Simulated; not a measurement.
# Single-point calculation of Ga$_{48}$O$_{72}$Si (part 1 of 2)

Ga$_{48}$O$_{72}$Si (defect cell, 121 atoms in the cell), computed with DFT, r2SCAN, PAW, plane waves.

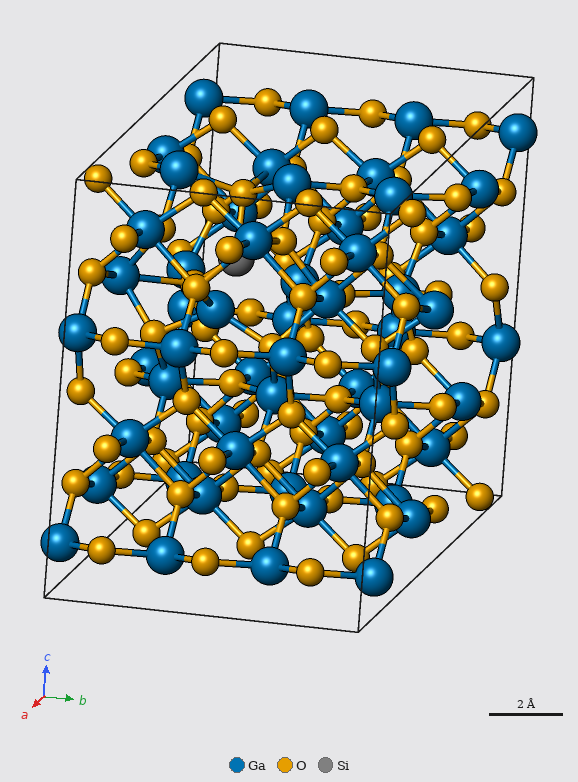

The structure as given in the input (ball-and-stick view of the cell of the calculation, seen slightly off an axis). An atom can appear more than once, as a periodic image.

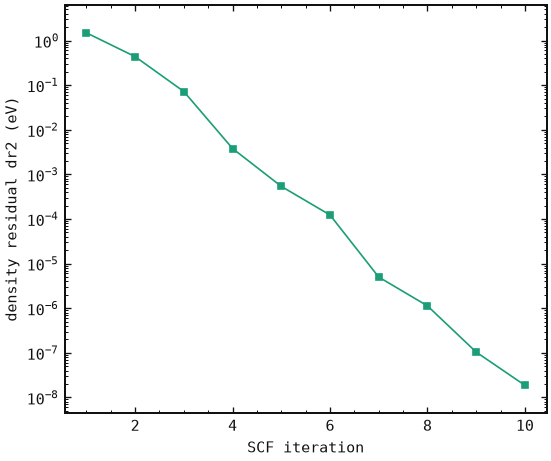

Convergence of the self-consistent field: density residual dr2 against the SCF iteration. The residual falls at every step.

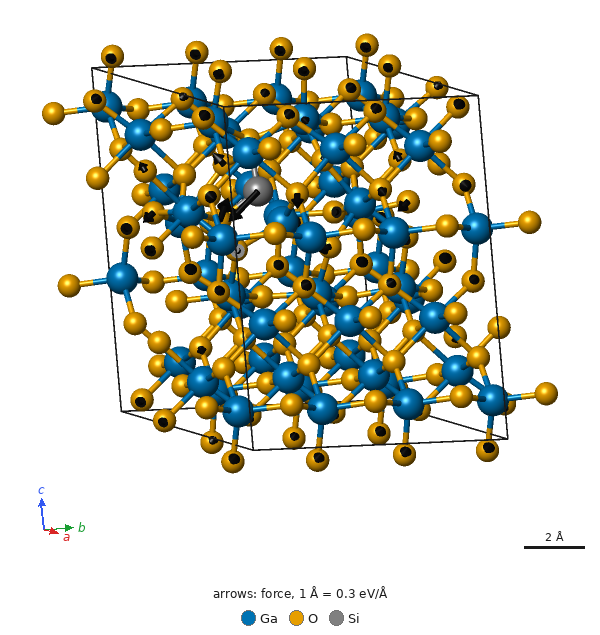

Forces on the atoms as black arrows (ball-and-stick view of the cell of the calculation, seen slightly off an axis; bonded neighbours outside the cell are drawn too); the smallest are left out. The largest act on Si121 (0.44 eV/Å); O120 (0.29 eV/Å); O103 (0.20 eV/Å); O111 (0.19 eV/Å), among others. Atoms are counted from 1 in the order of the input and aren't labelled in the picture. 

These pictures come from the run below.

The input
```yaml
crystal:
  lattice:
    - [12.277475, 0.000000, 0.000875]
    - [0.000000, 9.141769, 0.000000]
    - [-2.757181, 0.000000, 11.289146]
  atoms:
    - { symbol: Ga, position: [0.410520, 0.167261, 0.102182] }
    - { symbol: Ga, position: [0.377003, 0.106796, 0.589878] }
    - { symbol: Ga, position: [0.410424, 0.499150, 0.103115] }
    - { symbol: Ga, position: [0.405086, 0.481615, 0.600136] }
    - { symbol: Ga, position: [0.410740, 0.833039, 0.101585] }
    - { symbol: Ga, position: [0.390371, 0.796563, 0.595328] }
    - { symbol: Ga, position: [0.157442, 0.166419, 0.155033] }
    - { symbol: Ga, position: [0.155685, 0.165453, 0.658642] }
    - { symbol: Ga, position: [0.157141, 0.498443, 0.155398] }
    - { symbol: Ga, position: [0.157677, 0.504250, 0.655506] }
    - { symbol: Ga, position: [0.158310, 0.832568, 0.153564] }
    - { symbol: Ga, position: [0.154472, 0.833548, 0.658881] }
    - { symbol: Ga, position: [0.095168, 0.000713, 0.397689] }
    - { symbol: Ga, position: [0.087145, 0.000352, 0.896763] }
    - { symbol: Ga, position: [0.091983, 0.333112, 0.395869] }
    - { symbol: Ga, position: [0.085432, 0.334021, 0.898036] }
    - { symbol: Ga, position: [0.093032, 0.667327, 0.396503] }
    - { symbol: Ga, position: [0.085871, 0.667950, 0.897641] }
    - { symbol: Ga, position: [0.910968, 0.999550, 0.102930] }
    - { symbol: Ga, position: [0.900743, 0.000419, 0.601337] }
    - { symbol: Ga, position: [0.906474, 0.333065, 0.098510] }
    - { symbol: Ga, position: [0.925484, 0.334764, 0.599939] }
    - { symbol: Ga, position: [0.911238, 0.667685, 0.102307] }
    - { symbol: Ga, position: [0.906378, 0.670855, 0.600785] }
    - { symbol: Ga, position: [0.659078, 0.997927, 0.160077] }
    - { symbol: Ga, position: [0.637286, 0.010503, 0.652835] }
    - { symbol: Ga, position: [0.660175, 0.333277, 0.162327] }
    - { symbol: Ga, position: [0.697533, 0.344091, 0.619055] }
    - { symbol: Ga, position: [0.659218, 0.668517, 0.158103] }
    - { symbol: Ga, position: [0.655214, 0.675191, 0.657541] }
    - { symbol: Ga, position: [0.337873, 0.994232, 0.335546] }
    - { symbol: Ga, position: [0.339025, 0.998437, 0.843667] }
    - { symbol: Ga, position: [0.339537, 0.328753, 0.342895] }
    - { symbol: Ga, position: [0.331073, 0.334524, 0.836791] }
    - { symbol: Ga, position: [0.337948, 0.661247, 0.338852] }
    - { symbol: Ga, position: [0.336238, 0.666226, 0.843323] }
    - { symbol: Ga, position: [0.591249, 0.166233, 0.399964] }
    - { symbol: Ga, position: [0.598275, 0.154043, 0.904753] }
    - { symbol: Ga, position: [0.588088, 0.506885, 0.392842] }
    - { symbol: Ga, position: [0.595676, 0.512163, 0.901848] }
    - { symbol: Ga, position: [0.589255, 0.835803, 0.399274] }
    - { symbol: Ga, position: [0.587363, 0.832825, 0.894298] }
    - { symbol: Ga, position: [0.842945, 0.166436, 0.343417] }
    - { symbol: Ga, position: [0.839259, 0.162987, 0.841358] }
    - { symbol: Ga, position: [0.843692, 0.501964, 0.342414] }
    - { symbol: Ga, position: [0.839494, 0.506476, 0.843389] }
    - { symbol: Ga, position: [0.844997, 0.834437, 0.341031] }
    - { symbol: Ga, position: [0.837504, 0.837637, 0.840305] }
    - { symbol: O, position: [0.316770, 0.156472, 0.435437] }
    - { symbol: O, position: [0.342133, 0.171943, 0.943118] }
    - { symbol: O, position: [0.327436, 0.495073, 0.442376] }
    - { symbol: O, position: [0.341360, 0.494950, 0.944622] }
    - { symbol: O, position: [0.322620, 0.825720, 0.437434] }
    - { symbol: O, position: [0.332307, 0.833471, 0.946341] }
    - { symbol: O, position: [0.327291, 0.167225, 0.216841] }
    - { symbol: O, position: [0.321832, 0.164643, 0.719284] }
    - { symbol: O, position: [0.327272, 0.497064, 0.217655] }
    - { symbol: O, position: [0.319075, 0.500927, 0.720360] }
    - { symbol: O, position: [0.325991, 0.832258, 0.215376] }
    - { symbol: O, position: [0.319033, 0.825290, 0.720364] }
    - { symbol: O, position: [0.006052, 0.165648, 0.371839] }
    - { symbol: O, position: [0.001273, 0.166833, 0.872598] }
    - { symbol: O, position: [0.006013, 0.500600, 0.370781] }
    - { symbol: O, position: [0.000845, 0.501024, 0.873075] }
    - { symbol: O, position: [0.008083, 0.834821, 0.371764] }
    - { symbol: O, position: [0.001562, 0.834789, 0.872436] }
    - { symbol: O, position: [0.166338, 0.001252, 0.052119] }
    - { symbol: O, position: [0.175007, 0.000894, 0.555489] }
    - { symbol: O, position: [0.165833, 0.333086, 0.052790] }
    - { symbol: O, position: [0.160291, 0.333197, 0.555347] }
    - { symbol: O, position: [0.165802, 0.664847, 0.052833] }
    - { symbol: O, position: [0.168569, 0.669927, 0.553878] }
    - { symbol: O, position: [0.838831, 0.998353, 0.441757] }
    - { symbol: O, position: [0.834635, 0.999686, 0.948223] }
    - { symbol: O, position: [0.839573, 0.335523, 0.446187] }
    - { symbol: O, position: [0.830139, 0.334085, 0.941131] }
    - { symbol: O, position: [0.840397, 0.669869, 0.441868] }
    - { symbol: O, position: [0.837410, 0.672307, 0.946909] }
    - { symbol: O, position: [0.170446, 0.997745, 0.274836] }
    - { symbol: O, position: [0.171541, 0.000230, 0.782233] }
    - { symbol: O, position: [0.172025, 0.332144, 0.277738] }
    - { symbol: O, position: [0.167329, 0.331440, 0.781294] }
    - { symbol: O, position: [0.171225, 0.662625, 0.276359] }
    - { symbol: O, position: [0.168533, 0.666137, 0.782837] }
    - { symbol: O, position: [0.826783, 0.999362, 0.217780] }
    - { symbol: O, position: [0.827711, 0.000409, 0.721809] }
    - { symbol: O, position: [0.827666, 0.333485, 0.218838] }
    - { symbol: O, position: [0.841886, 0.338468, 0.717396] }
    - { symbol: O, position: [0.826902, 0.667780, 0.217057] }
    - { symbol: O, position: [0.827287, 0.672309, 0.718035] }
    - { symbol: O, position: [0.496265, 0.000285, 0.130449] }
    - { symbol: O, position: [0.478184, 0.952568, 0.633652] }
    - { symbol: O, position: [0.497760, 0.333206, 0.127017] }
    - { symbol: O, position: [0.496381, 0.665879, 0.126743] }
    - { symbol: O, position: [0.492947, 0.651904, 0.614906] }
    - { symbol: O, position: [0.500875, 0.002429, 0.376324] }
    - { symbol: O, position: [0.500579, 0.999664, 0.876185] }
    - { symbol: O, position: [0.505070, 0.335441, 0.379884] }
    - { symbol: O, position: [0.520987, 0.330081, 0.838396] }
    - { symbol: O, position: [0.499904, 0.670557, 0.367225] }
    - { symbol: O, position: [0.498710, 0.667431, 0.870405] }
    - { symbol: O, position: [0.665245, 0.167356, 0.059455] }
    - { symbol: O, position: [0.694126, 0.154642, 0.543940] }
    - { symbol: O, position: [0.663664, 0.498195, 0.056797] }
    - { symbol: O, position: [0.684335, 0.527725, 0.539606] }
    - { symbol: O, position: [0.661528, 0.833324, 0.053323] }
    - { symbol: O, position: [0.663058, 0.842722, 0.555781] }
    - { symbol: O, position: [0.673376, 0.167562, 0.282259] }
    - { symbol: O, position: [0.676393, 0.146054, 0.789368] }
    - { symbol: O, position: [0.673880, 0.500632, 0.280096] }
    - { symbol: O, position: [0.677760, 0.532469, 0.791320] }
    - { symbol: O, position: [0.672459, 0.833566, 0.282255] }
    - { symbol: O, position: [0.669986, 0.837575, 0.780075] }
    - { symbol: O, position: [0.995205, 0.168258, 0.126056] }
    - { symbol: O, position: [0.997075, 0.160039, 0.625455] }
    - { symbol: O, position: [0.994673, 0.498300, 0.125368] }
    - { symbol: O, position: [0.998734, 0.508433, 0.626219] }
    - { symbol: O, position: [0.997896, 0.833557, 0.129043] }
    - { symbol: O, position: [0.994531, 0.837280, 0.625016] }
    - { symbol: O, position: [0.511926, 0.192334, 0.607820] }
    - { symbol: Si, position: [0.546399, 0.334502, 0.691484] }
  symmetry: { detect: false }
kpoints:
  mp_grid: { grid: [1, 1, 1], shift: [0.25, 0.25, 0.25] }
hamiltonian:
  xc: r2scan
scf:
  occupations: { method: fermi_dirac, width: 0.01 }
output:
  forces: true
  eigenvalues: true
  populations: true
  eigenstates: { kpoints: [[0.25, 0.25, 0.25]], e_range: [-6.0, 6.0], localisation: true }
  write_density: true
  write_potential: true
  elf: true
  volumetric_format: npy
```

Command:
```bash
dft run in.yaml --threads 4 --pin off --max-ram 58900MiB --runs-dir r --events-out ev --progress --plain --backend cuda --devices 0, --max-vram 37GiB
```

The program's output
```
Pseudopotentials: kind: paw
Functional definition: r2SCAN
  parameter k0 = 0.174
  parameter k1 = 0.065
  parameter a1 = 4.9479
  exchange = r2scan_x(k0 = k0, k1 = k1, a1 = a1)
  correlation = r2scan_c
Crystal: 121 atoms, lattice volume = 1267.091 Å³
Basis set: ecut = 500 eV, 32143 PW (Γ), exchange–correlation on 360×288×360 points (64 copies of the dense FFT grid, shifted against one another)
Bands: 651, of which v1, the nominal top of the filled ones, is band 530 counted from 1 (529 counted from 0)
Symmetry: 1 space group operations
k-points: 1
Non-local potential: Ga, projectors of the file, l = 0: 2, l = 1: 2, l = 2: 3, l = 3: 1
Non-local potential: O, projectors of the file, l = 0: 2, l = 1: 2, l = 2: 1
Non-local potential: Si, projectors of the file, l = 0: 2, l = 1: 2, l = 2: 2
PAW form: soft (Blöchl's): semilocal exchange-correlation on the pseudo side does not see the compensation charge
PAW frozen core: Ga, regenerated for the run's functional (the file was generated under x = pbe(κ = 0.804, μ = 0.2195149727645171), c = pbe(β = 0.06672455060314922))
PAW frozen core: O, regenerated for the run's functional (the file was generated under x = pbe(κ = 0.804, μ = 0.2195149727645171), c = pbe(β = 0.06672455060314922))
PAW frozen core: Si, regenerated for the run's functional (the file was generated under x = pbe(κ = 0.804, μ = 0.2195149727645171), c = pbe(β = 0.06672455060314922))
PAW one-centre angular grid: Ga, 590 points (default); XC on 160 Gauss nodes
PAW one-centre angular grid: O, 302 points (default); XC on 160 Gauss nodes
PAW one-centre angular grid: Si, 302 points (default); XC on 160 Gauss nodes
Initial density: superposition of atomic densities (neutral atoms: chi_scale 0, normalization atom), corrected by the library's trained network
Initial wavefunctions: pseudopotential atomic-orbital guess
Functional: x = r2scan, c = r2scan; τ floored in thin density (d = 2e-4 eV/Å³)
SCF iter   1: F=—  HF=-223564.815041 eV  |F-HF|=—  |Δ(HF+E_count)|=         —  Δρ=1.39e-2  dr2=1.49e0  dr2_τ=4.85e0  ethr=1.77e-3  ⟨swp⟩=6.0  Hψ=2470  notcnv=0  defer=5
preconditioner: auto → Resta (q_TF=auto, 2.648 Å⁻¹)  ε∞=4.3  [insulator: Δε(μ)=2.061 eV  Ē_g=18.805 eV  σ=0.010 eV  W_gap=1.00  n_scr=390 (ndim 8)  ℏωp=34.0 eV  f_vac=0.013  D(μ)=0.00/eV (n_scr^D=0)  ε∞_Penn≈4.3]
SCF iter   2: F=—  HF=-223566.815199 eV  |F-HF|=—  |Δ(HF+E_count)|=    2.00e0  Δρ=6.92e-3  dr2=4.36e-1  dr2_τ=1.49e-2  ethr=1.40e-4  ⟨swp⟩=2.0  Hψ=1284  notcnv=0  defer=116
SCF iter   3: F=—  HF=-223566.787849 eV  |F-HF|=—  |Δ(HF+E_count)|=   2.73e-2  Δρ=3.50e-3  dr2=7.20e-2  dr2_τ=6.69e-3  ethr=4.11e-5  ⟨swp⟩=4.0  Hψ=1072  notcnv=0  defer=116
SCF iter   4: F=—  HF=-223566.770902 eV  |F-HF|=—  |Δ(HF+E_count)|=   1.69e-2  Δρ=6.02e-4  dr2=3.80e-3  dr2_τ=8.23e-4  ethr=6.79e-6  ⟨swp⟩=2.0  Hψ=1211  notcnv=0  defer=117
SCF iter   5: F=—  HF=-223566.774135 eV  |F-HF|=—  |Δ(HF+E_count)|=   3.23e-3  Δρ=2.43e-4  dr2=5.39e-4  dr2_τ=4.46e-5  ethr=3.58e-7  ⟨swp⟩=2.0  Hψ=995  notcnv=0  defer=117
SCF iter   6: F=—  HF=-223566.772076 eV  |F-HF|=—  |Δ(HF+E_count)|=   2.06e-3  Δρ=1.13e-4  dr2=1.23e-4  dr2_τ=1.96e-5  ethr=5.09e-8  ⟨swp⟩=2.0  Hψ=1064  notcnv=0  defer=117
SCF iter   7: F=—  HF=-223566.775772 eV  |F-HF|=—  |Δ(HF+E_count)|=   3.70e-3  Δρ=2.29e-5  dr2=4.99e-6  dr2_τ=4.24e-7  ethr=1.16e-8  ⟨swp⟩=2.0  Hψ=1064  notcnv=0  defer=117
SCF iter   8: F=—  HF=-223566.775776 eV  |F-HF|=—  |Δ(HF+E_count)|=   3.72e-6  Δρ=1.03e-5  dr2=1.13e-6  dr2_τ=1.16e-7  ethr=4.71e-10  ⟨swp⟩=2.0  Hψ=1064  notcnv=0  defer=117
SCF iter   9: F=—  HF=-223566.775776 eV  |F-HF|=—  |Δ(HF+E_count)|=   3.42e-7  Δρ=3.13e-6  dr2=1.04e-7  dr2_τ=7.04e-9  ethr=1.06e-10  ⟨swp⟩=2.0  Hψ=1064  notcnv=0  defer=117
SCF iter  10: F=-223566.775776 eV  HF=-223566.775776 eV  |F-HF|=1.09e-8  |Δ(HF+E_count)|=   4.73e-8  Δρ=1.43e-6  dr2=1.87e-8  dr2_τ=2.44e-9  ethr=9.43e-12  ⟨swp⟩=18.0  Hψ=5601  notcnv=0
SCF 1 converged in 10 iterations: F = -223566.775776 eV  dr2 = 1.87e-8
  greatest PAW one-centre occupation: 0.997 electrons in one spin orbital (limit 2), on the Ga atom at site 30 (counted from 0), in its partial waves of l = 2
NSCF: frozen V_eff on 1 k-points
SCF converged after 10 iterations
Free energy (F): -223566.775776 eV
Harris-Foulkes:  -223566.775776 eV  (|F-HF|=1.09e-8)
Internal energy: -223566.775776 eV  (E = F + TS)
E sigma→0 (E₀):  -223566.775776 eV
Fermi energy:    10.868910 eV
```

Run time: the r2SCAN single point behind this (121 atoms in its input) took 11 s of wall time on one NVIDIA H100 GPU, with 4 threads of AMD EPYC 7R13. The host was shared, and the program was a development build.
